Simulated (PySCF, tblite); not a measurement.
# Sn2Cl4: geometry, vibrations, single-point energies

Wanted: geometry, vibrations, single-point energies for Sn2Cl4.

Computed with tblite 0.8.0 and PySCF 2.14.0 and routines of our own; the level stands in each step. Atoms count from 0.

3 further runs of the same task are left out: 3 for a known fault of the program.

## (1) The starting structure

6 atoms, charge 0, multiplicity 1; geometry from: start built from the parent or by distance geometry.

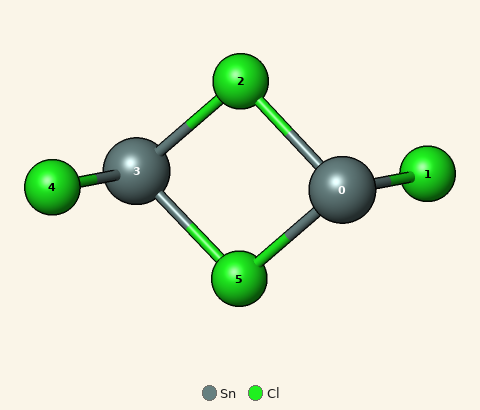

The starting geometry (tin teal, chlorine green); sticks join atoms by distance alone.

## (2) Relaxing the molecule with GFN2-xTB

What the job is given:

```
{"job": {"kind": "relax", "xc": "GFN2-xTB", "basis": "xTB"}, "charge": 0, "multiplicity": 1}
Sn     0.123600     0.387600     1.952800
Cl    -2.080400    -0.192400     2.587000
Cl     0.542400    -1.602600     0.295600
Sn    -0.110400    -0.379600    -1.976100
Cl     2.065000     0.196900    -2.602500
Cl    -0.533900     1.594200    -0.300000
```

Started as:

```console
OMP_NUM_THREADS=1 python redox_run.py task.json out
```

The driver reads the jobs from task.json and runs them one after another.

The program printed:

```text
step      E/eV     max force
  0    -619.18901    0.195
  1    -619.19054    0.141
  2    -619.19277    0.076
  3    -619.19295    0.066
  4    -619.19360    0.032
  5    -619.19364    0.029
  6    -619.19380    0.027
  7    -619.19386    0.023
  8    -619.19390    0.011
  9    -619.19391    0.010
```

Relaxation path:

```csv
step,energy from step 0 (eV),largest force (eV/Å)
0,0.0000,0.1947
1,-0.0015,0.1415
2,-0.0038,0.0758
3,-0.0039,0.0661
4,-0.0046,0.0316
5,-0.0046,0.0287
6,-0.0048,0.0275
7,-0.0048,0.0230
8,-0.0049,0.0108
9,-0.0049,0.0098
```

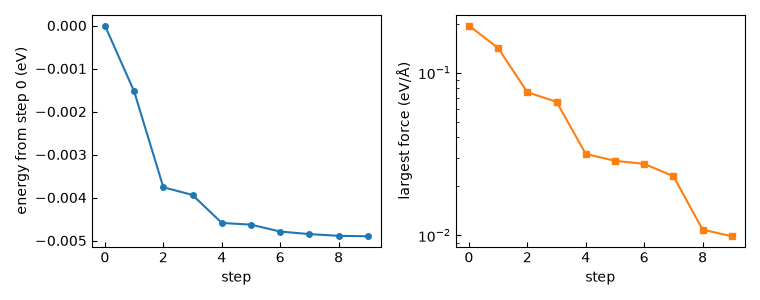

Energy and largest force along the relaxation.

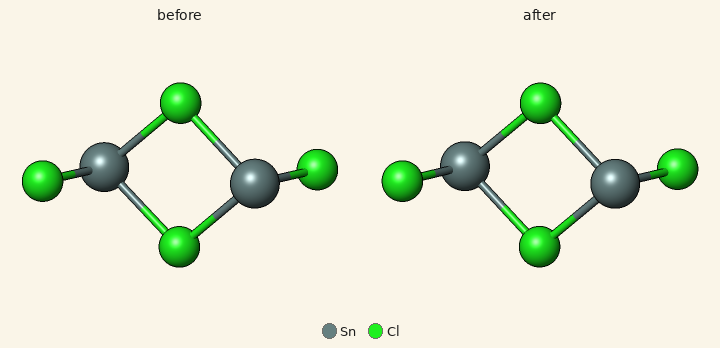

The geometry before (left) and after (right).

Distances of close pairs at the start and the end, largest changes first:

| bond | before (Å) | after (Å) | change (Å) |
| --- | --- | --- | --- |
| Cl2–Sn3 | 2.661 | 2.624 | -0.037 |
| Sn0–Cl1 | 2.366 | 2.349 | -0.016 |
| Sn0–Cl5 | 2.639 | 2.625 | -0.014 |
| Sn3–Cl4 | 2.336 | 2.349 | +0.013 |
| Sn3–Cl5 | 2.624 | 2.631 | +0.007 |
| Sn0–Cl2 | 2.623 | 2.630 | +0.007 |

The final coordinates are the input of the step that follows.

## (3) Harmonic vibrations with GFN2-xTB

What the job is given:

```
{"job": {"kind": "ir", "xc": "GFN2-xTB", "basis": "xTB"}, "charge": 0, "multiplicity": 1}
Sn     0.108995     0.393516     1.949511
Cl    -2.072428    -0.196257     2.591480
Cl     0.530954    -1.597330     0.282880
Sn    -0.106580    -0.395708    -1.961433
Cl     2.070778     0.202888    -2.610162
Cl    -0.525464     1.596883    -0.295415
```

The program printed:

```text
mode    cm-1     km/mol
  1      29.0      6.87
  2      56.8      5.65
  3      61.0      0.00
  4      90.2      0.00
  5      97.6      0.00
  6     113.4      9.31
  7     134.8      0.00
  8     191.2     35.73
  9     211.0    112.91
 10     217.0      0.00
 11     326.4     44.62
 12     327.1      0.67
ZPE 11.099  H(298)-E 41.527  G(298)-E -91.876 kJ/mol  S 447.44 J/(mol K)
```

Which atoms move in the most intense modes:

```csv
cm⁻¹,km/mol,atoms
29,6.9,"Cl1 28 %, Cl4 28 %, Cl5 16 %, Cl2 16 %"
57,5.7,"Cl1 41 %, Cl4 41 %"
113,9.3,"Cl5 28 %, Cl2 27 %, Cl1 15 %, Cl4 15 %"
191,35.7,"Cl5 37 %, Cl2 37 %, Sn3 13 %, Sn0 13 %"
211,112.9,"Cl2 36 %, Cl5 36 %, Sn0 13 %, Sn3 13 %"
326,44.6,"Cl4 46 %, Cl1 28 %, Sn3 14 %"
327,0.7,"Cl1 47 %, Cl4 29 %, Sn0 14 %"
```

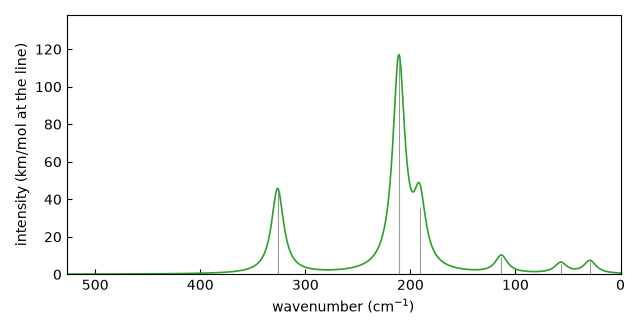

The infrared spectrum from these modes, unscaled. Lines are broadened to a width of 14 cm⁻¹ (Lorentzian).

## (4) Geometry optimisation at PBE0-D3(BJ)/def2-SVP

The job, as its differences from that of step 3:

```diff
@@ -1,2 +1,2 @@
-{"job": {"kind": "ir", "xc": "GFN2-xTB", "basis": "xTB"}, "charge": 0, "multiplicity": 1}
+{"job": {"xc": "PBE0", "basis": "def2-SVP", "d3": "d3bj", "grid": 1, "kind": "geom"}, "charge": 0, "multiplicity": 1}
 Sn     0.108995     0.393516     1.949511
```

The program printed:

```text
step   0  E = -2268.49952848  max force = 0.013482
step   1  E = -2268.50149021  max force = 0.001257
step   2  E = -2268.50114915  max force = 0.001772
step   3  E = -2268.50130555  max force = 0.001602
step   4  E = -2268.50140308  max force = 0.000837
step   5  E = -2268.50144847  max force = 0.001362
step   6  E = -2268.50146943  max force = 0.000777
step   7  E = -2268.50147169  max force = 0.000811
optimisation converged
```

Run time: 68 s. Hardware: 1 thread of Intel Xeon Platinum 8375C at 2.90GHz, shared host; peak memory 0.56 GiB.

Relaxation path: (the energy doesn't fall at every step)

```
step  energy from step 0 (eV)  largest force component (eV/Å)
   0                   0.0000                          0.6933
   1                  -0.0534                          0.0646
   2                  -0.0441                          0.0911
   3                  -0.0484                          0.0824
   4                  -0.0510                          0.0430
   5                  -0.0522                          0.0700
   6                  -0.0528                          0.0400
   7                  -0.0529                          0.0417
```

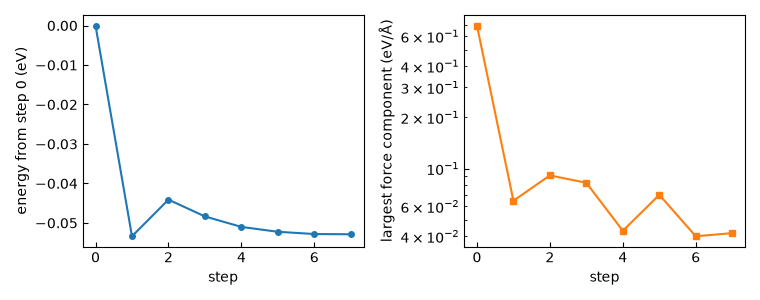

Energy and force, step by step.

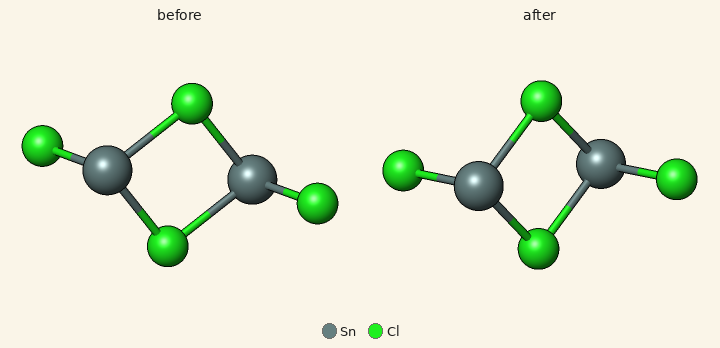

The geometry before (left) and after (right).

Close pairs (by a distance rule), those that changed most:

```csv
bond,before (Å),after (Å),change (Å)
Sn0–Cl1,2.349,2.393,+0.044
Sn3–Cl4,2.349,2.393,+0.044
Sn3–Cl5,2.631,2.620,-0.011
Cl2–Sn3,2.624,2.635,+0.011
Sn0–Cl2,2.630,2.620,-0.011
Sn0–Cl5,2.625,2.635,+0.010
```

The final coordinates are the input of the step that follows.

```
                         at the end point                value
  point group (found at 0.08 Å tolerance)                  C2h
rotational constants (GHz, main isotopes)  1.045, 0.320, 0.310
                        dipole moment (D)                 0.01
```

## (5) Single point (Sn₂Cl₄): PBE0-D3(BJ)/ma-def2-SVP

Geometry: PBE0-D3(BJ)/def2-SVP.

What the job is given:

```
{"job": {"kind": "sp", "xc": "PBE0", "basis": "ma-def2-SVP", "d3": "d3bj", "grid": 2}, "charge": 0, "multiplicity": 1}
Sn     0.590238     0.246554     1.842627
Cl    -1.487107    -0.491494     2.773985
Cl     0.604906    -1.646969     0.032165
Sn    -0.588634    -0.245740    -1.853750
Cl     1.485095     0.492198    -2.793391
Cl    -0.598223     1.649496    -0.044827
```

The program printed:

```text
coarse grid: 41320 points
cycle   1  E = -2262.8853161136  dE = -4.018e+01  |g| = 4.587e+00  |ddm| = 1.479e+01
cycle   2  E = -2204.6946857020  dE =  5.819e+01  |g| = 1.695e+01  |ddm| = 5.155e+01
cycle   3  E = -2267.0387958044  dE = -6.234e+01  |g| = 2.167e+00  |ddm| = 5.033e+01
cycle   4  E = -2268.4011891514  dE = -1.362e+00  |g| = 6.914e-01  |ddm| = 4.809e+00
cycle   5  E = -2268.5087162061  dE = -1.075e-01  |g| = 2.045e-01  |ddm| = 1.354e+00
cycle   6  E = -2268.5206999243  dE = -1.198e-02  |g| = 8.367e-02  |ddm| = 3.869e-01
cycle   7  E = -2268.5228070107  dE = -2.107e-03  |g| = 1.197e-02  |ddm| = 1.247e-01
cycle   8  E = -2268.5228558428  dE = -4.883e-05  |g| = 3.261e-03  |ddm| = 2.533e-02
cycle   9  E = -2268.5228591830  dE = -3.340e-06  |g| = 6.869e-04  |ddm| = 6.781e-03
final grid: 75072 points
cycle  10  E = -2268.5227729974  dE = -1.650e-07  |g| = 5.895e-04  |ddm| = 2.810e-03
cycle  11  E = -2268.5227729912  dE =  6.205e-09  |g| = 6.064e-04  |ddm| = 2.194e-03
cycle  12  E = -2268.5227731013  dE = -1.101e-07  |g| = 6.538e-05  |ddm| = 1.149e-03
cycle  13  E = -2268.5227731027  dE = -1.372e-09  |g| = 6.644e-06  |ddm| = 1.135e-04
converged SCF energy = -2268.5227731027
```

It took 13 s on 1 thread of Intel Xeon Platinum 8375C at 2.90GHz, shared host; peak memory 0.62 GiB.

The fields below are evaluated on a grid from the run's orbitals.

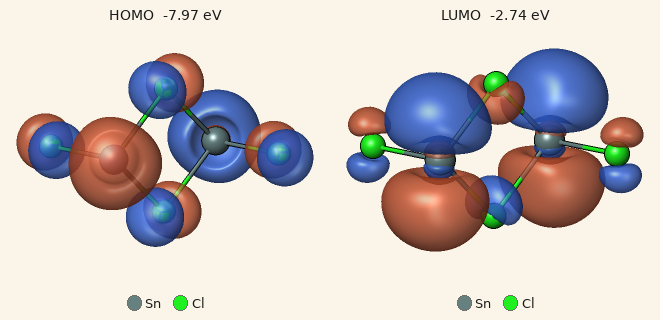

PBE0/ma-def2-SVP orbitals near the gap, drawn at the value that encloses 70 % of each; the two colours are the two signs.

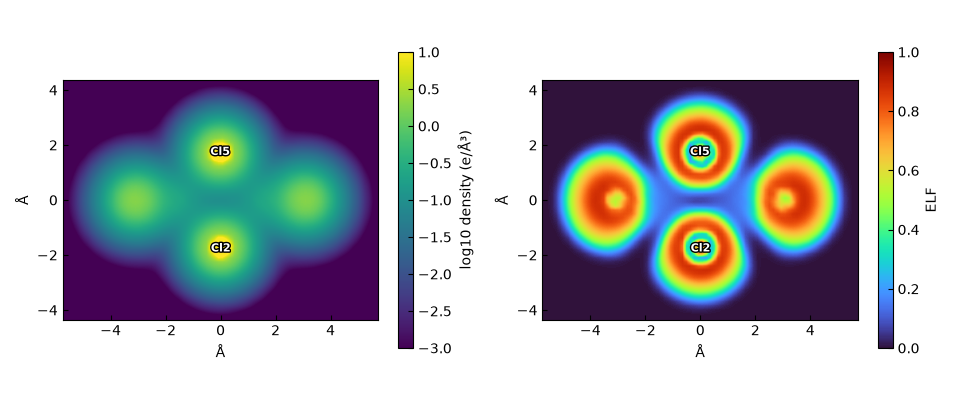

Density (left) and ELF (right) in a plane through or near 2 of the atoms.

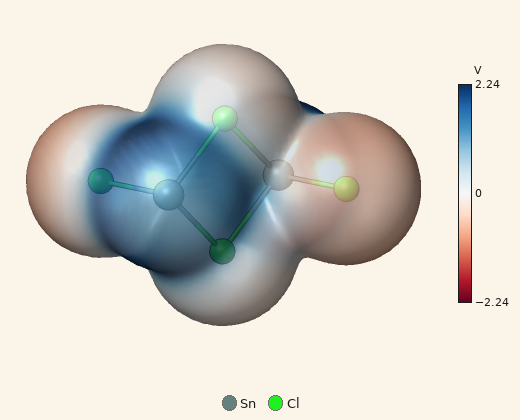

The potential that a unit positive charge feels on the 0.002 e/bohr³ surface, from -0.80 V near Cl4 to 2.24 V near Sn0.

## (6) Single point (Sn₂Cl₄+ (doublet)): PBE0-D3(BJ)/ma-def2-SVP

Geometry: PBE0-D3(BJ)/def2-SVP, that of another charge or spin state.

What the job is given:

```
{"job": {"kind": "sp", "xc": "PBE0", "basis": "ma-def2-SVP", "d3": "d3bj", "grid": 2}, "charge": 1, "multiplicity": 2}
Sn     0.590238     0.246554     1.842627
Cl    -1.487107    -0.491494     2.773985
Cl     0.604906    -1.646969     0.032165
Sn    -0.588634    -0.245740    -1.853750
Cl     1.485095     0.492198    -2.793391
Cl    -0.598223     1.649496    -0.044827
```

The program printed:

```text
final grid: 75072 points
cycle   1  E = -2268.1703182961  dE = -1.783e-10  |g| = 8.401e-06  |ddm| = 4.662e-05
converged SCF energy = -2268.1703182961
```

Run time: 98 s. Hardware: 1 thread of Intel Xeon Platinum 8375C at 2.90GHz, shared host; peak memory 0.64 GiB.

## (7) Geometry optimisation with GFN2-xTB

This step treats Sn₂Cl₄+ (doublet), labelled `[Cl][Sn]1[Cl+][Sn-]([Cl])[Cl+]1` (the label fixes atoms and charge, not where charge and spin sit).

What the job is given:

```
{"job": {"kind": "relax", "xc": "GFN2-xTB", "basis": "xTB"}, "charge": 1, "multiplicity": 2}
Sn     0.606500     0.240400     1.837300
Cl    -1.497800    -0.482800     2.751000
Cl     0.622400    -1.654600     0.035400
Sn    -0.591100    -0.231100    -1.874400
Cl     1.481900     0.488400    -2.782100
Cl    -0.609200     1.647800    -0.053600
```

The program printed:

```text
step      E/eV     max force
  0    -605.19942    0.215
  1    -605.20179    0.201
  2    -605.22900    0.329
  3    -605.23332    0.327
  4    -605.25855    0.202
  5    -605.26108    0.129
  6    -605.26259    0.135
  7    -605.26415    0.152
  8    -605.26849    0.221
  9    -605.27466    0.283
 10    -605.28420    0.279
 11    -605.29251    0.249
 12    -605.29514    0.211
 13    -605.30039    0.192
 14    -605.30359    0.199
 15    -605.30595    0.174
 16    -605.30823    0.168
 17    -605.31037    0.170
 18    -605.31208    0.117
 19    -605.31309    0.076
 20    -605.31345    0.069
 21    -605.31388    0.069
 22    -605.31443    0.054
 23    -605.31477    0.031
 24    -605.31486    0.016
 25    -605.31487    0.010
 26    -605.31488    0.009
```

The steps of the relaxation:

```
step  energy from step 0 (eV)  largest force (eV/Å)
   0                   0.0000                0.2147
   1                  -0.0024                0.2014
   2                  -0.0296                0.3290
   3                  -0.0339                0.3274
   4                  -0.0591                0.2023
   5                  -0.0617                0.1291
   6                  -0.0632                0.1350
   7                  -0.0647                0.1523
   8                  -0.0691                0.2214
   9                  -0.0752                0.2834
  10                  -0.0848                0.2793
  11                  -0.0931                0.2487
  12                  -0.0957                0.2114
  13                  -0.1010                0.1919
  14                  -0.1042                0.1995
  15                  -0.1065                0.1737
  16                  -0.1088                0.1676
  17                  -0.1110                0.1699
  18                  -0.1127                0.1173
  19                  -0.1137                0.0761
  20                  -0.1140                0.0689
  21                  -0.1145                0.0686
  22                  -0.1150                0.0540
  23                  -0.1153                0.0312
  24                  -0.1154                0.0160
  25                  -0.1155                0.0103
  26                  -0.1155                0.0094
```

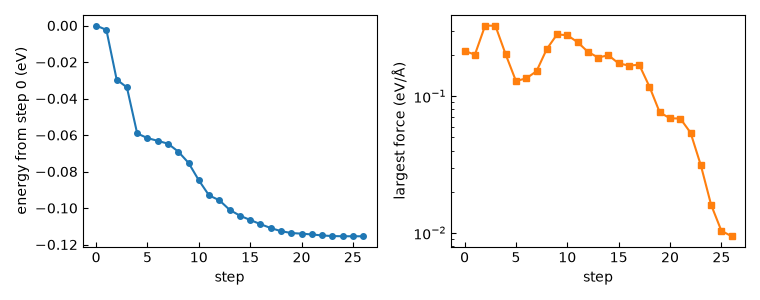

Energy and largest force along the relaxation.

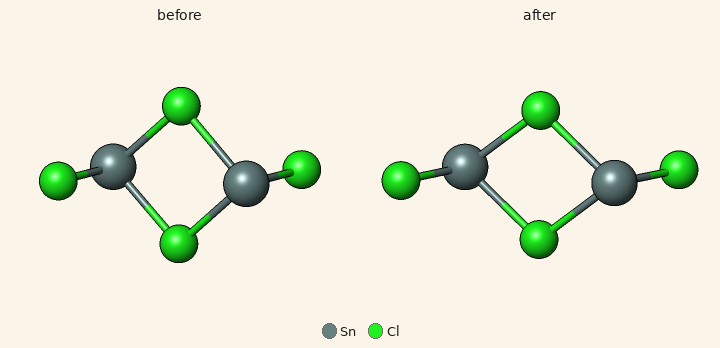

Before and after, at one scale.

Distances of close pairs at the start and the end, largest changes first:

| bond | before (Å) | after (Å) | change (Å) |
| --- | --- | --- | --- |
| Sn0–Cl1 | 2.405 | 2.366 | -0.040 |
| Cl2–Sn3 | 2.673 | 2.641 | -0.032 |
| Sn3–Cl5 | 2.616 | 2.643 | +0.027 |
| Sn0–Cl2 | 2.615 | 2.637 | +0.022 |
| Sn0–Cl5 | 2.652 | 2.634 | -0.018 |
| Sn3–Cl4 | 2.375 | 2.363 | -0.011 |

The next job starts from the end point, and lists it.

## (8) Infrared spectrum with GFN2-xTB

What the job is given:

```
{"job": {"kind": "ir", "xc": "GFN2-xTB", "basis": "xTB"}, "charge": 1, "multiplicity": 2}
Sn     0.388297     0.183129     1.997680
Cl    -1.539854    -0.498015     3.186910
Cl     0.569627    -1.548178     0.016888
Sn    -0.387264    -0.184922    -2.032540
Cl     1.541515     0.506769    -3.210174
Cl    -0.559801     1.549242    -0.045105
```

The program printed:

```text
mode    cm-1     km/mol
  1      22.4      1.45
  2      39.5      3.42
  3      48.8      0.00
  4      67.0      0.00
  5      88.3     26.82
  6      95.5      0.00
  7     108.7      1.53
  8     115.8      0.01
  9     168.0      9.09
 10     205.6      0.00
 11     279.1     12.73
 12     284.0      0.02
ZPE 9.107  H(298)-E 40.983  G(298)-E -98.245 kJ/mol  S 466.97 J/(mol K)
```

The strongest bands and the atoms that carry them (share of the mass-weighted mode):

```csv
cm⁻¹,km/mol,atoms
22,1.4,"Cl4 36 %, Cl1 35 %"
40,3.4,"Cl4 41 %, Cl1 40 %"
88,26.8,"Cl2 35 %, Cl5 35 %, Sn0 12 %, Sn3 12 %"
109,1.5,"Cl2 41 %, Cl5 38 %"
168,9.1,"Cl2 37 %, Cl5 37 %, Sn0 13 %, Sn3 12 %"
279,12.7,"Cl1 40 %, Cl4 37 %, Sn0 12 %, Sn3 11 %"
```

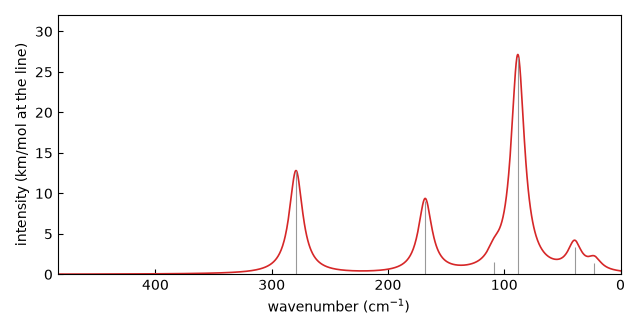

The infrared spectrum from these modes, unscaled. Lines are broadened to a width of 14 cm⁻¹ (Lorentzian).

(Continued in part 2 of 2.)
